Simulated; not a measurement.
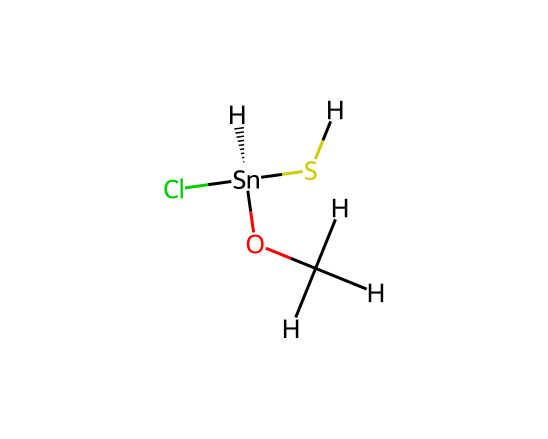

The drawing above gives the connectivity. The computed structure is the end point of a PBE0-D4/def2-TZVP optimisation. No frequency run is at hand to confirm it as a minimum.

What does the molecule look like in three dimensions?

It has 10 atoms: 1 carbon, 5 hydrogen, 1 chlorine, 1 oxygen, 1 sulfur and 1 tin (CH₅ClOSSn). SMILES: `C[O][Sn@H]([SH])[Cl]`. This geometry has C1 symmetry. Coordination: 1 C tetrahedral; 1 O bent; 1 Sn tetrahedral; 1 S bent.

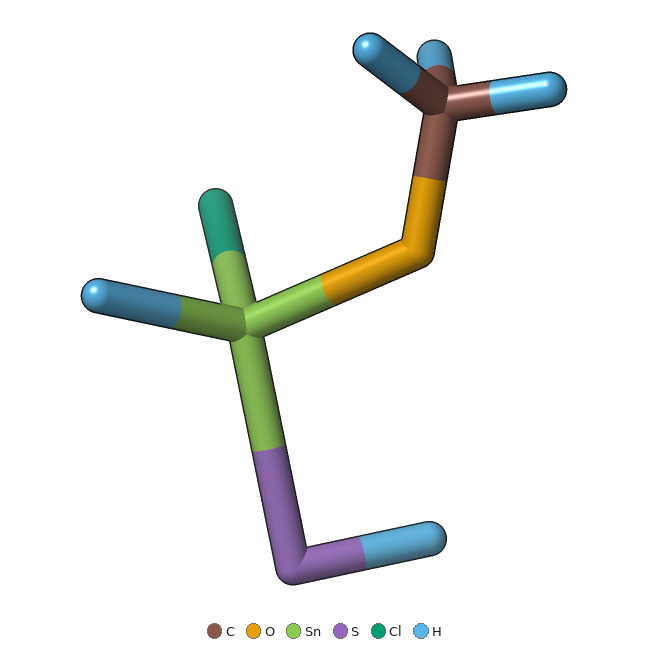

The PBE0-D4/def2-TZVP relaxation behind this (10 atoms in its input) needed 37 s (wall time) on one NVIDIA H100 GPU, with 2 threads of AMD EPYC 7R13. The host and GPU were shared, and the program was a development build.
